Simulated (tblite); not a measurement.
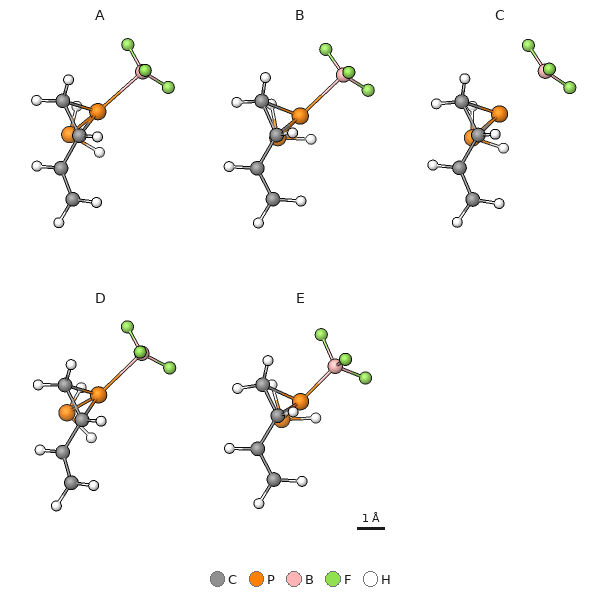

5 geometries from one relaxation of C$_{4}$H$_{8}$BF$_{3}$P$_{2}$, in shuffled order. Style: ball-and-stick. Shown from a free direction.

All numbers below come from GFN2-xTB geometry optimisation, gas phase (tblite). 

Question: Order the frames from highest to lowest energy.

Answer: E, B, C, A, D. They are steps 0, 18, 40, 58, 126, at +1.105 eV, +0.158 eV, +0.082 eV, +0.029 eV relative to the last. The energy falls by 1.105 eV in 126 geometry steps. An H atom moves most after the best rigid fit: 1.23 Å. Largest moves by element: H 1.23 Å, P 0.62 Å, B 0.56 Å, F 0.53 Å, C 0.41 Å. Near-neighbour distances that change, for instance: B–P 1.904 → 2.322 Å, B–F 1.459 → 1.331 Å, C–C 1.443 → 1.503 Å, H–P 1.453 → 1.396 Å. Bond angles that change, for instance: P–P–B 118.2° → 136.7°, C–P–P 119.2° → 104.5°, P–B–F 109.5° → 98.1°. Among other motions, torsion angles change about P–P by about 55°, C–C by about 50°, B–P by about 20°. The run took 1.2 s on 1 thread of Arm Neoverse V1, with other jobs on the host.
